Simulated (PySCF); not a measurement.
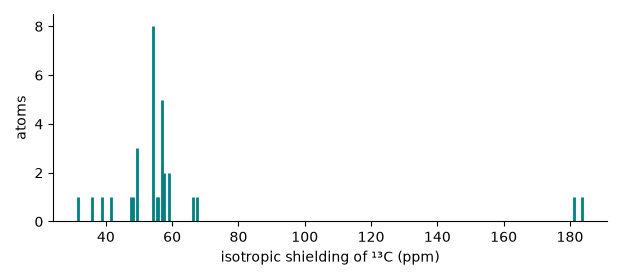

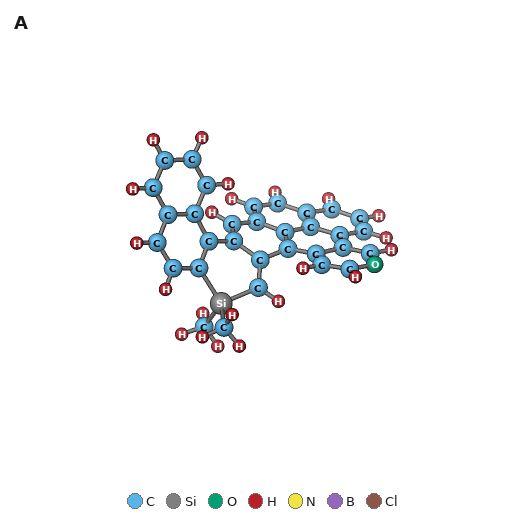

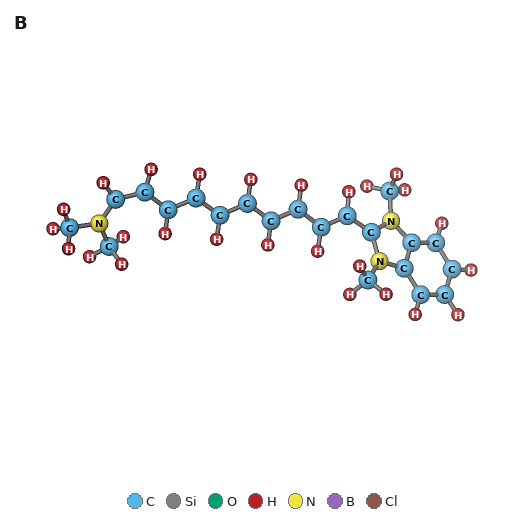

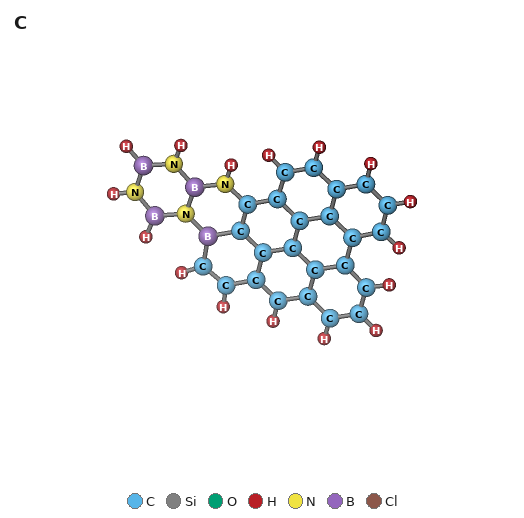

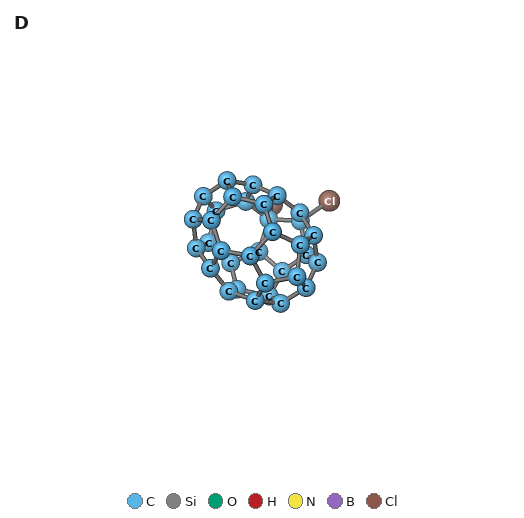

The sticks are computed shieldings of one of the molecules, for one fixed geometry (GFN2-xTB) with near-equal lines merged to their mean. Low shielding means a high chemical shift. Method: GIAO B97-D/pcSseg-1 NMR shielding, non-relativistic, gas phase (PySCF 2.14.0).

> Match the spectrum to a structure.

A, `C[Si]1(C)C=c2c(cc3ccc4cccc5c6c(c2c3c45)C=COC=6)-c2c1ccc1ccccc21`. Its 32 C atoms give lines at 31.7, 35.9, 38.7, 41.5, 47.5, 48.1, 49.4 (3 atoms), 54.1 (8 atoms), 55.3, 55.8, 56.8 (5 atoms), 57.7 (2 atoms), 58.9 (2 atoms), 66.1, 67.5, 181.3, 183.5 ppm.

The geometry is semi-empirical. Around B, Si such bond lengths and angles can be off by a tenth of an ångström or more and by several degrees, and values that hang on the shape move with them.

Run times: 4 timed runs behind this (B97-D/pcSseg-1 NMR shielding; inputs of 36 to 56 atoms) needed 63 s to 4.1 min of wall time each, on 2 threads of various Arm Neoverse and Intel Xeon processors. The hosts were shared, so the times are rough.
